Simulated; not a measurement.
## Al₂H₆O: nudged elastic band (part 2 of 2)

Al₂H₆O; RKS PBE-D4/6-31G*. It belongs to a series of runs on one base structure; here: band between the two ends.

Geometry of the input (Å):
```
Al 0.1516  -0.2766  0.1963
H  -0.8053  0.6636  1.0674
H  1.4951  0.1641  -0.5397
H  -0.8320  -1.1714  -0.9721
O  0.3136  -1.9694  1.0390
Al -0.8339  -2.7813  -0.2365
H  -0.0496  -3.7622  -1.2180
H  -2.2653  -3.0468  0.4261
H  0.0549  -2.0298  1.9782
```

Log, continued
```
NEB iter  47: max|band force component| = 4.707e-1 eV/Å  barrier→ = 1.4419 eV  barrier← = 0.9751 eV  CI = image 3  Δτ_max = 0.1185 Å  (169 SCF iters)
NEB iter  48: max|band force component| = 3.707e-1 eV/Å  barrier→ = 1.4411 eV  barrier← = 0.9743 eV  CI = image 3  Δτ_max = 0.1186 Å  (168 SCF iters)
NEB iter  49: max|band force component| = 2.557e-1 eV/Å  barrier→ = 1.4408 eV  barrier← = 0.9739 eV  CI = image 3  Δτ_max = 0.1190 Å  (167 SCF iters)
NEB iter  50: max|band force component| = 3.887e-1 eV/Å  barrier→ = 1.4405 eV  barrier← = 0.9737 eV  CI = image 3  Δτ_max = 0.0589 Å  (166 SCF iters)
NEB iter  51: max|band force component| = 1.280e-1 eV/Å  barrier→ = 1.4402 eV  barrier← = 0.9734 eV  CI = image 3  Δτ_max = 0.0719 Å  (158 SCF iters)
NEB iter  52: max|band force component| = 8.851e-2 eV/Å  barrier→ = 1.4399 eV  barrier← = 0.9731 eV  CI = image 3  Δτ_max = 0.0583 Å  (161 SCF iters)
the calculation of the forces begins
reference -15328.59618614 eV, -563.3155197449 hartree; 20, 20 occupied and 45, 45 virtual orbitals, 823 factors
823 factors; their error is unknown
mean field -15327.62013152 eV, -563.2796503993 hartree, gradient 2.4e-5 eV, S^2 0.000000; 1 other end points of the search recorded, 0 dependent functions left out
the calculation of the forces begins
reference -15327.62018955 eV, -563.2796525320 hartree; 20, 20 occupied and 45, 45 virtual orbitals, 823 factors
NEB iter  53: max|band force component| = 4.615e-2 eV/Å  barrier→ = 1.4396 eV  barrier← = 0.9728 eV  CI = image 3  Δτ_max = 0.0000 Å  (330 SCF iters)
```

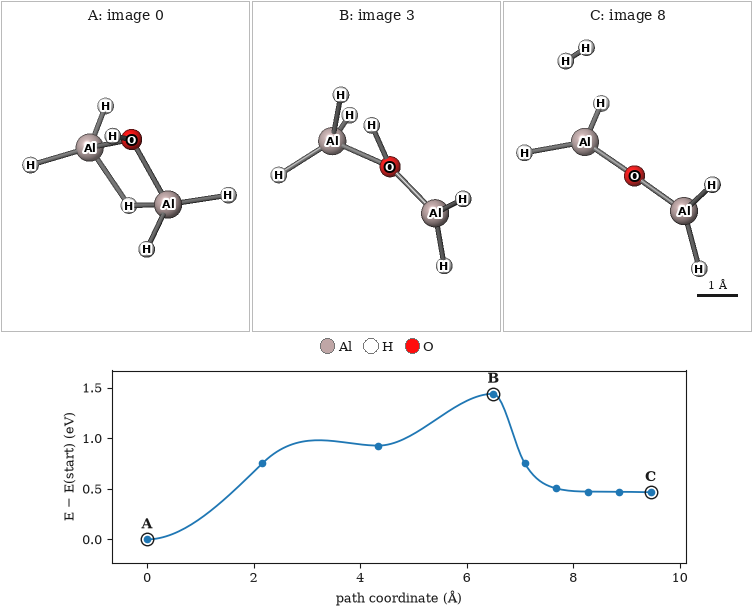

Figure 1. Images of the last band (counted from 0; ball-and-stick, seen at a tilt) above the energy along the path; the line is a cubic interpolation that uses the forces. The highest image is number 3, 1.440 eV above the start and 0.973 eV above the end (the climbing image); the end lies 0.467 eV above the start. The path is 9.45 Å long. The band converged in 53 iterations.

```
Total energy: -15327.76324189 eV, -563.2849096085 hartree
Atom 0 at    -0.105868     0.003122     0.044854 Å, force     0.006454    -0.001497     0.000669 eV/Å
Atom 1 at     0.590652    -0.399097     1.633632 Å, force    -0.001495     0.000476     0.001312 eV/Å
Atom 2 at     1.034158     0.501982    -0.960197 Å, force     0.000534    -0.002035    -0.000576 eV/Å
Atom 3 at    -1.523728     0.725088     0.220913 Å, force     0.001037     0.002244    -0.000157 eV/Å
Atom 4 at    -0.207593    -1.880450     0.206412 Å, force    -0.018339     0.004483    -0.003800 eV/Å
Atom 5 at    -0.792517    -3.490644    -0.112149 Å, force     0.006393    -0.000699     0.000283 eV/Å
Atom 6 at    -0.532454    -4.584106     1.018751 Å, force     0.004121     0.000207    -0.000700 eV/Å
Atom 7 at    -1.527557    -3.722385    -1.508279 Å, force    -0.000724    -0.000749     0.000762 eV/Å
Atom 8 at     0.293909    -1.363310     1.196763 Å, force     0.002020    -0.002429     0.002206 eV/Å
Dipole moment:    -0.075294    -0.439871     0.018458 e Å
this run last wrote the band of iteration 53 to [file]; this run last wrote the band within `neb.f_tol` of iteration 25 to [file]
```

The last band as extended XYZ (Å, eV, eV/Å)
```
9
Properties=species:S:1:pos:R:3:forces:R:3 image=0 energy=-15329.20277
Al    0.1516   -0.2766    0.1963   -0.0022   0.0009   0.0018
H    -0.8053    0.6636    1.0674   -0.0010   0.0010   0.0004
H     1.4951    0.1641   -0.5397    0.0012   0.0016  -0.0006
H    -0.8320   -1.1714   -0.9721    0.0040  -0.0013   0.0006
O     0.3136   -1.9694    1.0390    0.0030  -0.0005  -0.0079
Al   -0.8339   -2.7813   -0.2365   -0.0013   0.0008   0.0021
H    -0.0496   -3.7622   -1.2180   -0.0001  -0.0020  -0.0012
H    -2.2653   -3.0468    0.4261   -0.0017  -0.0003   0.0006
H     0.0549   -2.0298    1.9782   -0.0018  -0.0002   0.0042
9
Properties=species:S:1:pos:R:3:forces:R:3 image=1 energy=-15328.45002
Al   -0.0291   -0.1681    0.2675    0.0573  -0.0410   0.0066
H    -0.1474    1.0028    1.3433   -0.1540   0.0918  -0.0390
H     1.1599   -0.2065   -0.8136    0.1672  -0.0196   0.0960
H    -1.3479   -0.8191   -0.5535    0.1553  -0.2831  -0.1477
O    -0.1576   -1.8533    1.1989   -0.0018   0.0386   0.1132
Al   -0.8349   -2.8216   -0.2216   -0.0831   0.1191  -0.0349
H     0.2580   -4.0060   -0.3437    0.0501   0.2177  -0.2006
H    -2.2751   -3.1025   -0.8137   -0.2425  -0.0437   0.1844
H     0.6031   -2.2354    1.6770    0.0515  -0.0797   0.0219
9
Properties=species:S:1:pos:R:3:forces:R:3 image=2 energy=-15328.27529
Al   -0.1718   -0.0174    0.1502   -0.0103  -0.0039   0.0157
H     0.5016    0.7062    1.4315    0.0060  -0.0132  -0.0059
H     0.7844   -0.2924   -1.1332   -0.0053  -0.0090  -0.0103
H    -1.7385    0.2202   -0.1595    0.0121   0.0178  -0.0007
O    -0.2314   -1.8991    0.8902   -0.0054  -0.0019   0.0191
Al   -0.6340   -3.2941   -0.1354    0.0099   0.0126  -0.0145
H    -0.1025   -4.6890    0.4185    0.0138   0.0060   0.0022
H    -1.5064   -2.9410   -1.4063   -0.0009  -0.0103   0.0064
H     0.3275   -2.0033    1.6848   -0.0198   0.0019  -0.0119
9
Properties=species:S:1:pos:R:3:forces:R:3 image=3 energy=-15327.76318
Al   -0.1059    0.0031    0.0449    0.0065  -0.0015   0.0007
H     0.5907   -0.3991    1.6336   -0.0015   0.0005   0.0013
H     1.0342    0.5020   -0.9602    0.0005  -0.0020  -0.0006
H    -1.5237    0.7251    0.2209    0.0010   0.0022  -0.0002
O    -0.2076   -1.8804    0.2064   -0.0183   0.0045  -0.0038
Al   -0.7925   -3.4906   -0.1121    0.0064  -0.0007   0.0003
H    -0.5325   -4.5841    1.0188    0.0041   0.0002  -0.0007
H    -1.5276   -3.7224   -1.5083   -0.0007  -0.0007   0.0008
H     0.2939   -1.3633    1.1968    0.0020  -0.0024   0.0022
9
Properties=species:S:1:pos:R:3:forces:R:3 image=4 energy=-15328.45106
Al   -0.1742   -0.1458   -0.1428   -0.1154  -0.2767  -0.2695
H     0.5400   -0.3882    1.8369    0.0751  -0.0526   0.2126
H     1.1314    0.4749   -0.8282    0.0137  -0.0135   0.0785
H    -1.4883    0.7212    0.1475    0.0382  -0.0110   0.0671
O    -0.2863   -1.8888    0.0022   -0.1423   0.0184  -0.3582
Al   -0.8001   -3.5064   -0.1979   -0.0339  -0.0068  -0.0971
H    -0.6037   -4.5439    1.0099    0.0042   0.0409  -0.0389
H    -1.4454   -3.8495   -1.6136   -0.0660  -0.1642  -0.0627
H     0.3554   -1.0833    1.5267    0.2263   0.4653   0.4683
9
Properties=species:S:1:pos:R:3:forces:R:3 image=5 energy=-15328.69801
Al   -0.1518   -0.1928   -0.2839    0.0016  -0.0235  -0.0131
H     0.4889   -0.2343    2.1110    0.0222   0.0314   0.0630
H     1.2779    0.3823   -0.7095    0.0000  -0.0068  -0.0030
H    -1.4159    0.7441    0.0053    0.0000  -0.0041   0.0003
O    -0.3660   -1.9010   -0.2228   -0.0242   0.0069  -0.0608
Al   -0.8387   -3.5426   -0.3118   -0.0313  -0.0211  -0.0402
H    -0.7180   -4.4477    1.0043    0.0137   0.0172  -0.0052
H    -1.3832   -4.0864   -1.7134   -0.0058  -0.0427  -0.0125
H     0.3358   -0.9314    1.8614    0.0239   0.0427   0.0715
9
Properties=species:S:1:pos:R:3:forces:R:3 image=6 energy=-15328.72982
Al   -0.1687   -0.2287   -0.3752    0.0088  -0.0035   0.0348
H     0.5267   -0.0705    2.3103   -0.0023  -0.0020  -0.0036
H     1.3353    0.1956   -0.7184   -0.0052  -0.0003  -0.0094
H    -1.3335    0.8239   -0.0734   -0.0067   0.0024  -0.0140
O    -0.5626   -1.9006   -0.3733    0.0110   0.0040  -0.0041
Al   -0.8594   -3.5872   -0.3999   -0.0183  -0.0081  -0.0176
H    -0.7089   -4.4070    0.9668    0.0065   0.0079   0.0076
H    -1.2832   -4.2617   -1.7875    0.0006  -0.0039  -0.0027
H     0.2833   -0.7736    2.1912    0.0057   0.0036   0.0091
9
Properties=species:S:1:pos:R:3:forces:R:3 image=7 energy=-15328.73083
Al   -0.0793   -0.3102   -0.3587    0.0077  -0.0105   0.0036
H     0.1860    0.1320    2.2894   -0.0049   0.0020  -0.0011
H     1.4294    0.1395   -0.6375    0.0023   0.0014  -0.0017
H    -1.2769    0.7242   -0.1227   -0.0007  -0.0008   0.0037
O    -0.4392   -1.9890   -0.3843   -0.0094   0.0096  -0.0046
Al   -0.9051   -3.6367   -0.4310   -0.0046  -0.0031  -0.0037
H    -0.8324   -4.4814    0.9267    0.0029   0.0009   0.0017
H    -1.3876   -4.2519   -1.8275    0.0030  -0.0011   0.0009
H     0.5341   -0.5364    2.2863    0.0036   0.0016   0.0012
9
Properties=species:S:1:pos:R:3:forces:R:3 image=8 energy=-15328.73595
Al   -0.0468   -0.3813   -0.3022   -0.0004   0.0000   0.0014
H     0.0141    0.1115    2.2965   -0.0007  -0.0005   0.0006
H     1.4994   -0.0163   -0.4876   -0.0004   0.0012  -0.0008
H    -1.2011    0.7143   -0.1420    0.0000   0.0011  -0.0004
O    -0.5017   -2.0357   -0.3598   -0.0007  -0.0022  -0.0029
Al   -0.9566   -3.6844   -0.4626    0.0013   0.0008  -0.0006
H    -0.9766   -4.5500    0.8837   -0.0012   0.0014   0.0007
H    -1.3385   -4.2785   -1.8989    0.0009  -0.0001   0.0017
H     0.7368   -0.0893    2.2135    0.0012  -0.0016   0.0002
```

Key numbers

| quantity | value |
| --- | --- |
| outcome | converged |
| highest image above the start | 1.440 eV |
| highest image above the end | 0.973 eV |
| hardware | 1 thread of Arm Neoverse V1, 24 GiB of memory available, shared host |
| wall time | 13 min |
| peak memory | 0.12 GiB |

Notes

Whether the highest image is a saddle point, and of what order, was not checked.
